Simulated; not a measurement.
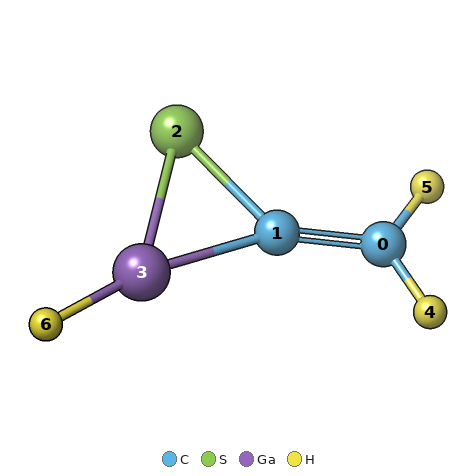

Starting geometry of the run. Atoms are numbered from 0, in the order of the input.

The calculation was set up as follows.

```yaml
crystal:
  periodic: [false, false, false]
  atoms:
    - {symbol: C, position_ang: [-0.059066, 1.118425, 0.886405]}
    - {symbol: C, position_ang: [-0.100097, 0.010658, 0.163838]}
    - {symbol: S, position_ang: [-1.007818, -1.534718, 0.374288]}
    - {symbol: Ga, position_ang: [0.371572, -1.097501, -1.293564]}
    - {symbol: H, position_ang: [0.562585, 1.953744, 0.585089]}
    - {symbol: H, position_ang: [-0.641259, 1.228029, 1.797714]}
    - {symbol: H, position_ang: [0.935385, -1.746737, -2.559370]}
basis:
  gaussian: {orbitals: def2-SVP}
hamiltonian: {xc: {name: r2SCAN}}
md: {timestep: 1 fs, n_steps: 30, ensemble: nvt_langevin, temperature: 700, initial_velocities: maxwell_boltzmann, friction: 0.01, seed: 285}
```

Command:

```sh
dft run in.yaml --threads 2 --pin off --events-out ev --progress --plain --max-ram 4352MiB
```

Result (its end):

```
mean field -65320.78505498 eV, -2400.4945747522 hartree, gradient 1.6e-5 eV, S^2 0.000000; 1 other end points of the search recorded, 0 dependent functions left out
the calculation of the forces begins
reference -65320.78506549 eV, -2400.4945751384 hartree; 31, 31 occupied and 62, 62 virtual orbitals, 1050 factors
md step    30: t =    30.00 fs  T =   485.7 K  F+E_penalty+E_count = -65320.78505498 eV  E_kin = 0.439459 eV  (32 SCF iters)
Total energy: -65320.78506549 eV, -2400.4945751384 hartree
Atom 0 at     0.317116     1.016383     0.816724 Å, force    -1.765625     0.047797     0.877058 eV/Å
Atom 1 at    -0.167803    -0.014524     0.097749 Å, force     1.073001     0.315615     0.280785 eV/Å
Atom 2 at    -1.049710    -1.505792     0.514154 Å, force    -0.039338     0.127081    -0.561647 eV/Å
Atom 3 at     0.344798    -1.122098    -1.334163 Å, force    -0.441126     0.101807     1.132470 eV/Å
Atom 4 at     1.015284     1.755154     0.464295 Å, force     0.385146     0.314597    -0.517457 eV/Å
Atom 5 at    -0.195065     1.266834     1.783724 Å, force     0.575417    -0.330096    -0.409267 eV/Å
Atom 6 at     0.977319    -2.188227    -2.139049 Å, force     0.212526    -0.576801    -0.801942 eV/Å
Dipole moment:     0.349802     0.076748    -0.518972 e Å
```

The calculation finished and met its thresholds.

The calculation behind this (7 atoms in its input) took 1.9 min of wall time on 2 threads of Arm Neoverse V1. The host was shared, and the program was a development build.
